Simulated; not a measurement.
**Run report: Si2H4F2, molecular dynamics (part 1 of 3)**

The run: molecular dynamics of Si2H4F2. Method and program: RKS PBE0/def2-SVP.

It belongs to a series of runs on one base structure; here: dynamics from the highest image of the converged band. Figures and captions count atoms from 1; the log counts them from 0 in places.

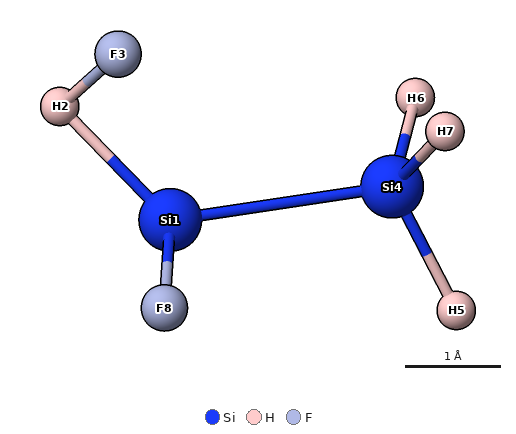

Figure 1. The input geometry (ball-and-stick view, seen at a tilt; atoms are numbered from 1 in the order of the input). Bond lengths as drawn: F–H 1.15 Å, F–Si 1.63 Å, H–Si 1.50 to 1.67 Å and Si–Si 2.37 Å.

Input
```yaml
crystal:
  periodic: [false, false, false]
  atoms:
    - { symbol: Si, position_ang: [-0.333541, -0.123115, 0.4131] }
    - { symbol: H, position_ang: [1.054206, -0.220127, 1.336696] }
    - { symbol: F, position_ang: [1.604397, 0.195665, 0.411661] }
    - { symbol: Si, position_ang: [-1.092673, 1.828172, -0.706471] }
    - { symbol: H, position_ang: [-2.538544, 1.675054, -1.05647] }
    - { symbol: H, position_ang: [-0.930598, 3.01126, 0.193167] }
    - { symbol: H, position_ang: [-0.296872, 2.032069, -1.9558] }
    - { symbol: F, position_ang: [-0.468374, -1.25638, -0.757584] }
basis:
  gaussian: { orbitals: def2-SVP }
hamiltonian:
  xc: pbe0
md:
  timestep: 0.5
  n_steps: 200
  ensemble: nve
  temperature: 300.0
  initial_velocities: maxwell_boltzmann
  seed: 5458
```

Launched with:
```bash
dft run input.yaml --threads 2 --pin off --max-ram 3072MiB --backend cpu --events-out ev --progress --plain --runs-dir out
```

What the program printed
```
Engine: dft, x86_64-unknown-linux-gnu
Functional definition: PBE0
  parameter a = 0.25
  parameter kappa = 0.804
  parameter beta = 0.06672455060314922
  exchange = (1 - a)*pbe_x(kappa = kappa, mu = beta*pi^2/3) + a*exact_x
  correlation = pbe_c(beta = beta)
847 factors; integrals over basis functions are off by at most 3.9e-4 eV
mean field evaluation 1: about -21229.8114 eV, gradient 3.7e1 eV
mean field evaluation 2: about -21224.8517 eV, gradient 6.7e1 eV
mean field evaluation 4: about -21232.1456 eV, gradient 3.4e0 eV
mean field evaluation 8: about -21232.1716 eV, gradient 1.7e-2 eV
mean field -21232.17157097 eV, -780.2679135505 hartree, gradient 2.2e-5 eV, S^2 0.000000; 0 other end points of the search recorded, 0 dependent functions left out
the calculation of the forces begins
reference -21232.17159581 eV, -780.2679144633 hartree; 25, 25 occupied and 59, 59 virtual orbitals, 847 factors
md step     0: t =     0.00 fs  T =   300.0 K  F+E_penalty+E_count = -21232.17157097 eV  E_kin = 0.232668 eV  conserved = -21231.93890297 eV  (24 SCF iters)
these checks for a lower state are left out or cut short: starts, cluster_reference, orbital_swaps, neighbouring_geometries, increment
847 factors; integrals over basis functions are off by at most 3.9e-4 eV
mean field evaluation 16: about -21232.1652 eV, gradient 1.1e-3 eV
mean field -21232.17041497 eV, -780.2678710682 hartree, gradient 8.1e-6 eV, S^2 0.000000; 0 other end points of the search recorded, 0 dependent functions left out
the calculation of the forces begins
reference -21232.17043983 eV, -780.2678719817 hartree; 25, 25 occupied and 59, 59 virtual orbitals, 847 factors
md step     1: t =     0.50 fs  T =   298.5 K  F+E_penalty+E_count = -21232.17041497 eV  E_kin = 0.231517 eV  conserved = -21231.93889754 eV  (29 SCF iters)
[... from here on the SCF iterations and repeated set-up lines of each step are left out, up to the last step ...]
md step     2: t =     1.00 fs  T =   294.1 K  F+E_penalty+E_count = -21232.16700171 eV  E_kin = 0.228118 eV  conserved = -21231.93888382 eV  (29 SCF iters)
md step     3: t =     1.50 fs  T =   287.1 K  F+E_penalty+E_count = -21232.16155700 eV  E_kin = 0.222694 eV  conserved = -21231.93886303 eV  (29 SCF iters)
md step     4: t =     2.00 fs  T =   278.0 K  F+E_penalty+E_count = -21232.15441617 eV  E_kin = 0.215578 eV  conserved = -21231.93883805 eV  (29 SCF iters)
md step     5: t =     2.50 fs  T =   267.1 K  F+E_penalty+E_count = -21232.14597733 eV  E_kin = 0.207165 eV  conserved = -21231.93881265 eV  (29 SCF iters)
md step     6: t =     3.00 fs  T =   255.1 K  F+E_penalty+E_count = -21232.13664913 eV  E_kin = 0.197860 eV  conserved = -21231.93878932 eV  (29 SCF iters)
md step     7: t =     3.50 fs  T =   242.5 K  F+E_penalty+E_count = -21232.12680585 eV  E_kin = 0.188035 eV  conserved = -21231.93877050 eV  (29 SCF iters)
md step     8: t =     4.00 fs  T =   229.5 K  F+E_penalty+E_count = -21232.11675115 eV  E_kin = 0.177994 eV  conserved = -21231.93875736 eV  (29 SCF iters)
md step     9: t =     4.50 fs  T =   216.6 K  F+E_penalty+E_count = -21232.10669889 eV  E_kin = 0.167949 eV  conserved = -21231.93874998 eV  (24 SCF iters)
md step    10: t =     5.00 fs  T =   203.8 K  F+E_penalty+E_count = -21232.09677181 eV  E_kin = 0.158024 eV  conserved = -21231.93874735 eV  (24 SCF iters)
md step    11: t =     5.50 fs  T =   191.2 K  F+E_penalty+E_count = -21232.08701695 eV  E_kin = 0.148269 eV  conserved = -21231.93874765 eV  (24 SCF iters)
md step    12: t =     6.00 fs  T =   178.8 K  F+E_penalty+E_count = -21232.07743415 eV  E_kin = 0.138685 eV  conserved = -21231.93874869 eV  (24 SCF iters)
md step    13: t =     6.50 fs  T =   166.7 K  F+E_penalty+E_count = -21232.06801096 eV  E_kin = 0.129263 eV  conserved = -21231.93874767 eV  (24 SCF iters)
md step    14: t =     7.00 fs  T =   154.7 K  F+E_penalty+E_count = -21232.05876098 eV  E_kin = 0.120017 eV  conserved = -21231.93874361 eV  (24 SCF iters)
md step    15: t =     7.50 fs  T =   143.1 K  F+E_penalty+E_count = -21232.04975177 eV  E_kin = 0.111017 eV  conserved = -21231.93873465 eV  (23 SCF iters)
md step    16: t =     8.00 fs  T =   132.0 K  F+E_penalty+E_count = -21232.04112706 eV  E_kin = 0.102406 eV  conserved = -21231.93872069 eV  (23 SCF iters)
md step    17: t =     8.50 fs  T =   121.7 K  F+E_penalty+E_count = -21232.03311115 eV  E_kin = 0.094408 eV  conserved = -21231.93870277 eV  (23 SCF iters)
md step    18: t =     9.00 fs  T =   112.6 K  F+E_penalty+E_count = -21232.02599611 eV  E_kin = 0.087314 eV  conserved = -21231.93868180 eV  (25 SCF iters)
md step    19: t =     9.50 fs  T =   105.0 K  F+E_penalty+E_count = -21232.02011614 eV  E_kin = 0.081455 eV  conserved = -21231.93866078 eV  (23 SCF iters)
md step    20: t =    10.00 fs  T =    99.5 K  F+E_penalty+E_count = -21232.01580463 eV  E_kin = 0.077162 eV  conserved = -21231.93864261 eV  (23 SCF iters)
md step    21: t =    10.50 fs  T =    96.3 K  F+E_penalty+E_count = -21232.01334729 eV  E_kin = 0.074717 eV  conserved = -21231.93863048 eV  (23 SCF iters)
md step    22: t =    11.00 fs  T =    95.8 K  F+E_penalty+E_count = -21232.01293535 eV  E_kin = 0.074309 eV  conserved = -21231.93862652 eV  (23 SCF iters)
md step    23: t =    11.50 fs  T =    98.0 K  F+E_penalty+E_count = -21232.01463097 eV  E_kin = 0.075999 eV  conserved = -21231.93863176 eV  (23 SCF iters)
md step    24: t =    12.00 fs  T =   102.8 K  F+E_penalty+E_count = -21232.01835085 eV  E_kin = 0.079705 eV  conserved = -21231.93864576 eV  (24 SCF iters)
md step    25: t =    12.50 fs  T =   109.9 K  F+E_penalty+E_count = -21232.02387319 eV  E_kin = 0.085207 eV  conserved = -21231.93866669 eV  (24 SCF iters)
md step    26: t =    13.00 fs  T =   118.8 K  F+E_penalty+E_count = -21232.03086666 eV  E_kin = 0.092175 eV  conserved = -21231.93869156 eV  (24 SCF iters)
md step    27: t =    13.50 fs  T =   129.2 K  F+E_penalty+E_count = -21232.03893669 eV  E_kin = 0.100220 eV  conserved = -21231.93871699 eV  (24 SCF iters)
md step    28: t =    14.00 fs  T =   140.5 K  F+E_penalty+E_count = -21232.04767960 eV  E_kin = 0.108940 eV  conserved = -21231.93873970 eV  (25 SCF iters)
md step    29: t =    14.50 fs  T =   152.1 K  F+E_penalty+E_count = -21232.05673462 eV  E_kin = 0.117978 eV  conserved = -21231.93875644 eV  (24 SCF iters)
md step    30: t =    15.00 fs  T =   163.8 K  F+E_penalty+E_count = -21232.06582849 eV  E_kin = 0.127062 eV  conserved = -21231.93876653 eV  (24 SCF iters)
md step    31: t =    15.50 fs  T =   175.4 K  F+E_penalty+E_count = -21232.07479895 eV  E_kin = 0.136030 eV  conserved = -21231.93876904 eV  (29 SCF iters)
md step    32: t =    16.00 fs  T =   186.8 K  F+E_penalty+E_count = -21232.08360464 eV  E_kin = 0.144840 eV  conserved = -21231.93876466 eV  (29 SCF iters)
md step    33: t =    16.50 fs  T =   198.0 K  F+E_penalty+E_count = -21232.09231530 eV  E_kin = 0.153560 eV  conserved = -21231.93875542 eV  (29 SCF iters)
md step    34: t =    17.00 fs  T =   209.3 K  F+E_penalty+E_count = -21232.10108545 eV  E_kin = 0.162343 eV  conserved = -21231.93874274 eV  (29 SCF iters)
md step    35: t =    17.50 fs  T =   221.0 K  F+E_penalty+E_count = -21232.11012151 eV  E_kin = 0.171392 eV  conserved = -21231.93872936 eV  (29 SCF iters)
md step    36: t =    18.00 fs  T =   233.3 K  F+E_penalty+E_count = -21232.11964047 eV  E_kin = 0.180922 eV  conserved = -21231.93871852 eV  (29 SCF iters)
md step    37: t =    18.50 fs  T =   246.4 K  F+E_penalty+E_count = -21232.12982688 eV  E_kin = 0.191114 eV  conserved = -21231.93871322 eV  (29 SCF iters)
md step    38: t =    19.00 fs  T =   260.6 K  F+E_penalty+E_count = -21232.14079116 eV  E_kin = 0.202075 eV  conserved = -21231.93871593 eV  (26 SCF iters)
md step    39: t =    19.50 fs  T =   275.7 K  F+E_penalty+E_count = -21232.15253072 eV  E_kin = 0.213801 eV  conserved = -21231.93872925 eV  (29 SCF iters)
md step    40: t =    20.00 fs  T =   291.6 K  F+E_penalty+E_count = -21232.16489207 eV  E_kin = 0.226135 eV  conserved = -21231.93875659 eV  (29 SCF iters)
md step    41: t =    20.50 fs  T =   307.8 K  F+E_penalty+E_count = -21232.17753151 eV  E_kin = 0.238731 eV  conserved = -21231.93880052 eV  (26 SCF iters)
md step    42: t =    21.00 fs  T =   323.7 K  F+E_penalty+E_count = -21232.18988318 eV  E_kin = 0.251021 eV  conserved = -21231.93886230 eV  (26 SCF iters)
md step    43: t =    21.50 fs  T =   338.1 K  F+E_penalty+E_count = -21232.20115009 eV  E_kin = 0.262211 eV  conserved = -21231.93893957 eV  (26 SCF iters)
md step    44: t =    22.00 fs  T =   349.9 K  F+E_penalty+E_count = -21232.21035636 eV  E_kin = 0.271336 eV  conserved = -21231.93902048 eV  (26 SCF iters)
md step    45: t =    22.50 fs  T =   357.7 K  F+E_penalty+E_count = -21232.21652786 eV  E_kin = 0.277446 eV  conserved = -21231.93908183 eV  (25 SCF iters)
md step    46: t =    23.00 fs  T =   361.0 K  F+E_penalty+E_count = -21232.21904444 eV  E_kin = 0.279957 eV  conserved = -21231.93908753 eV  (25 SCF iters)
md step    47: t =    23.50 fs  T =   359.9 K  F+E_penalty+E_count = -21232.21813922 eV  E_kin = 0.279134 eV  conserved = -21231.93900520 eV  (25 SCF iters)
md step    48: t =    24.00 fs  T =   356.5 K  F+E_penalty+E_count = -21232.21531191 eV  E_kin = 0.276476 eV  conserved = -21231.93883609 eV  (25 SCF iters)
md step    49: t =    24.50 fs  T =   354.1 K  F+E_penalty+E_count = -21232.21323144 eV  E_kin = 0.274590 eV  conserved = -21231.93864145 eV  (25 SCF iters)
md step    50: t =    25.00 fs  T =   356.2 K  F+E_penalty+E_count = -21232.21478259 eV  E_kin = 0.276250 eV  conserved = -21231.93853209 eV  (25 SCF iters)
md step    51: t =    25.50 fs  T =   364.8 K  F+E_penalty+E_count = -21232.22148526 eV  E_kin = 0.282889 eV  conserved = -21231.93859675 eV  (25 SCF iters)
md step    52: t =    26.00 fs  T =   378.4 K  F+E_penalty+E_count = -21232.23229289 eV  E_kin = 0.293468 eV  conserved = -21231.93882524 eV  (25 SCF iters)
md step    53: t =    26.50 fs  T =   392.9 K  F+E_penalty+E_count = -21232.24381974 eV  E_kin = 0.304716 eV  conserved = -21231.93910400 eV  (25 SCF iters)
md step    54: t =    27.00 fs  T =   403.2 K  F+E_penalty+E_count = -21232.25202954 eV  E_kin = 0.312735 eV  conserved = -21231.93929431 eV  (25 SCF iters)
md step    55: t =    27.50 fs  T =   406.1 K  F+E_penalty+E_count = -21232.25427888 eV  E_kin = 0.314962 eV  conserved = -21231.93931723 eV  (28 SCF iters)
md step    56: t =    28.00 fs  T =   401.4 K  F+E_penalty+E_count = -21232.25049448 eV  E_kin = 0.311314 eV  conserved = -21231.93918000 eV  (28 SCF iters)
md step    57: t =    28.50 fs  T =   392.1 K  F+E_penalty+E_count = -21232.24307250 eV  E_kin = 0.304126 eV  conserved = -21231.93894693 eV  (28 SCF iters)
md step    58: t =    29.00 fs  T =   383.2 K  F+E_penalty+E_count = -21232.23588488 eV  E_kin = 0.297184 eV  conserved = -21231.93870090 eV  (26 SCF iters)
md step    59: t =    29.50 fs  T =   379.7 K  F+E_penalty+E_count = -21232.23298418 eV  E_kin = 0.294469 eV  conserved = -21231.93851484 eV  (28 SCF iters)
md step    60: t =    30.00 fs  T =   385.5 K  F+E_penalty+E_count = -21232.23741985 eV  E_kin = 0.298974 eV  conserved = -21231.93844555 eV  (28 SCF iters)
md step    61: t =    30.50 fs  T =   402.0 K  F+E_penalty+E_count = -21232.25031723 eV  E_kin = 0.311787 eV  conserved = -21231.93852993 eV  (28 SCF iters)
md step    62: t =    31.00 fs  T =   427.5 K  F+E_penalty+E_count = -21232.27030451 eV  E_kin = 0.331529 eV  conserved = -21231.93877531 eV  (29 SCF iters)
md step    63: t =    31.50 fs  T =   456.9 K  F+E_penalty+E_count = -21232.29346501 eV  E_kin = 0.354332 eV  conserved = -21231.93913297 eV  (29 SCF iters)
md step    64: t =    32.00 fs  T =   483.1 K  F+E_penalty+E_count = -21232.31417305 eV  E_kin = 0.374696 eV  conserved = -21231.93947673 eV  (29 SCF iters)
md step    65: t =    32.50 fs  T =   499.6 K  F+E_penalty+E_count = -21232.32711919 eV  E_kin = 0.387506 eV  conserved = -21231.93961272 eV  (29 SCF iters)
md step    66: t =    33.00 fs  T =   504.0 K  F+E_penalty+E_count = -21232.33024740 eV  E_kin = 0.390867 eV  conserved = -21231.93938060 eV  (29 SCF iters)
md step    67: t =    33.50 fs  T =   500.5 K  F+E_penalty+E_count = -21232.32701399 eV  E_kin = 0.388181 eV  conserved = -21231.93883330 eV  (29 SCF iters)
md step    68: t =    34.00 fs  T =   499.1 K  F+E_penalty+E_count = -21232.32540996 eV  E_kin = 0.387088 eV  conserved = -21231.93832209 eV  (29 SCF iters)
md step    69: t =    34.50 fs  T =   508.7 K  F+E_penalty+E_count = -21232.33278764 eV  E_kin = 0.394525 eV  conserved = -21231.93826227 eV  (29 SCF iters)
md step    70: t =    35.00 fs  T =   530.3 K  F+E_penalty+E_count = -21232.34996693 eV  E_kin = 0.411242 eV  conserved = -21231.93872531 eV  (29 SCF iters)
md step    71: t =    35.50 fs  T =   555.6 K  F+E_penalty+E_count = -21232.37025401 eV  E_kin = 0.430898 eV  conserved = -21231.93935650 eV  (29 SCF iters)
md step    72: t =    36.00 fs  T =   573.5 K  F+E_penalty+E_count = -21232.38448974 eV  E_kin = 0.444759 eV  conserved = -21231.93973049 eV  (29 SCF iters)
md step    73: t =    36.50 fs  T =   577.1 K  F+E_penalty+E_count = -21232.38724115 eV  E_kin = 0.447552 eV  conserved = -21231.93968919 eV  (28 SCF iters)
md step    74: t =    37.00 fs  T =   567.3 K  F+E_penalty+E_count = -21232.37930591 eV  E_kin = 0.439960 eV  conserved = -21231.93934586 eV  (28 SCF iters)
md step    75: t =    37.50 fs  T =   550.9 K  F+E_penalty+E_count = -21232.36616304 eV  E_kin = 0.427249 eV  conserved = -21231.93891431 eV  (28 SCF iters)
md step    76: t =    38.00 fs  T =   536.6 K  F+E_penalty+E_count = -21232.35474085 eV  E_kin = 0.416167 eV  conserved = -21231.93857384 eV  (29 SCF iters)
md step    77: t =    38.50 fs  T =   531.4 K  F+E_penalty+E_count = -21232.35055133 eV  E_kin = 0.412122 eV  conserved = -21231.93842972 eV  (26 SCF iters)
md step    78: t =    39.00 fs  T =   538.2 K  F+E_penalty+E_count = -21232.35592558 eV  E_kin = 0.417402 eV  conserved = -21231.93852309 eV  (29 SCF iters)
md step    79: t =    39.50 fs  T =   555.1 K  F+E_penalty+E_count = -21232.36933063 eV  E_kin = 0.430494 eV  conserved = -21231.93883619 eV  (29 SCF iters)
md step    80: t =    40.00 fs  T =   575.6 K  F+E_penalty+E_count = -21232.38570944 eV  E_kin = 0.446429 eV  conserved = -21231.93928008 eV  (29 SCF iters)
md step    81: t =    40.50 fs  T =   591.0 K  F+E_penalty+E_count = -21232.39800999 eV  E_kin = 0.458333 eV  conserved = -21231.93967653 eV  (29 SCF iters)
md step    82: t =    41.00 fs  T =   593.5 K  F+E_penalty+E_count = -21232.40008003 eV  E_kin = 0.460296 eV  conserved = -21231.93978438 eV  (29 SCF iters)
md step    83: t =    41.50 fs  T =   581.4 K  F+E_penalty+E_count = -21232.39035849 eV  E_kin = 0.450923 eV  conserved = -21231.93943556 eV  (26 SCF iters)
md step    84: t =    42.00 fs  T =   561.5 K  F+E_penalty+E_count = -21232.37420568 eV  E_kin = 0.435453 eV  conserved = -21231.93875253 eV  (28 SCF iters)
md step    85: t =    42.50 fs  T =   546.2 K  F+E_penalty+E_count = -21232.36180944 eV  E_kin = 0.423609 eV  conserved = -21231.93820018 eV  (29 SCF iters)
md step    86: t =    43.00 fs  T =   545.5 K  F+E_penalty+E_count = -21232.36127340 eV  E_kin = 0.423041 eV  conserved = -21231.93823269 eV  (28 SCF iters)
md step    87: t =    43.50 fs  T =   558.7 K  F+E_penalty+E_count = -21232.37210853 eV  E_kin = 0.433289 eV  conserved = -21231.93881967 eV  (29 SCF iters)
md step    88: t =    44.00 fs  T =   575.3 K  F+E_penalty+E_count = -21232.38564909 eV  E_kin = 0.446170 eV  conserved = -21231.93947870 eV  (28 SCF iters)
md step    89: t =    44.50 fs  T =   583.1 K  F+E_penalty+E_count = -21232.39197824 eV  E_kin = 0.452213 eV  conserved = -21231.93976487 eV  (29 SCF iters)
md step    90: t =    45.00 fs  T =   576.3 K  F+E_penalty+E_count = -21232.38657944 eV  E_kin = 0.446989 eV  conserved = -21231.93959047 eV  (29 SCF iters)
md step    91: t =    45.50 fs  T =   558.0 K  F+E_penalty+E_count = -21232.37193548 eV  E_kin = 0.432791 eV  conserved = -21231.93914443 eV  (28 SCF iters)
md step    92: t =    46.00 fs  T =   536.7 K  F+E_penalty+E_count = -21232.35488275 eV  E_kin = 0.416209 eV  conserved = -21231.93867379 eV  (29 SCF iters)
md step    93: t =    46.50 fs  T =   521.5 K  F+E_penalty+E_count = -21232.34281230 eV  E_kin = 0.404454 eV  conserved = -21231.93835820 eV  (29 SCF iters)
md step    94: t =    47.00 fs  T =   518.9 K  F+E_penalty+E_count = -21232.34073741 eV  E_kin = 0.402447 eV  conserved = -21231.93829088 eV  (29 SCF iters)
md step    95: t =    47.50 fs  T =   530.2 K  F+E_penalty+E_count = -21232.34972133 eV  E_kin = 0.411230 eV  conserved = -21231.93849166 eV  (29 SCF iters)
md step    96: t =    48.00 fs  T =   551.4 K  F+E_penalty+E_count = -21232.36655097 eV  E_kin = 0.427641 eV  conserved = -21231.93890991 eV  (27 SCF iters)
md step    97: t =    48.50 fs  T =   574.1 K  F+E_penalty+E_count = -21232.38463551 eV  E_kin = 0.445229 eV  conserved = -21231.93940616 eV  (29 SCF iters)
md step    98: t =    49.00 fs  T =   588.7 K  F+E_penalty+E_count = -21232.39634596 eV  E_kin = 0.456601 eV  conserved = -21231.93974538 eV  (29 SCF iters)
md step    99: t =    49.50 fs  T =   589.3 K  F+E_penalty+E_count = -21232.39673540 eV  E_kin = 0.457062 eV  conserved = -21231.93967343 eV  (29 SCF iters)
md step   100: t =    50.00 fs  T =   577.9 K  F+E_penalty+E_count = -21232.38728316 eV  E_kin = 0.448159 eV  conserved = -21231.93912461 eV  (29 SCF iters)
md step   101: t =    50.50 fs  T =   564.9 K  F+E_penalty+E_count = -21232.37654121 eV  E_kin = 0.438119 eV  conserved = -21231.93842244 eV  (29 SCF iters)
md step   102: t =    51.00 fs  T =   563.4 K  F+E_penalty+E_count = -21232.37506620 eV  E_kin = 0.436934 eV  conserved = -21231.93813269 eV  (29 SCF iters)
md step   103: t =    51.50 fs  T =   578.4 K  F+E_penalty+E_count = -21232.38713897 eV  E_kin = 0.448613 eV  conserved = -21231.93852617 eV  (29 SCF iters)
md step   104: t =    52.00 fs  T =   602.9 K  F+E_penalty+E_count = -21232.40689254 eV  E_kin = 0.467618 eV  conserved = -21231.93927457 eV  (29 SCF iters)
md step   105: t =    52.50 fs  T =   623.0 K  F+E_penalty+E_count = -21232.42301623 eV  E_kin = 0.483207 eV  conserved = -21231.93980952 eV  (29 SCF iters)
md step   106: t =    53.00 fs  T =   628.3 K  F+E_penalty+E_count = -21232.42710292 eV  E_kin = 0.487259 eV  conserved = -21231.93984382 eV  (29 SCF iters)
```

Time and hardware: the PBE0/def2-SVP dynamics run behind this (8 atoms in its input) took 3.8 min (wall time) on 2 threads of AMD EPYC 7B13 (Zen 3), with a peak memory of 0.18 GiB. The host was shared, so the time is rough. The program was a development build.
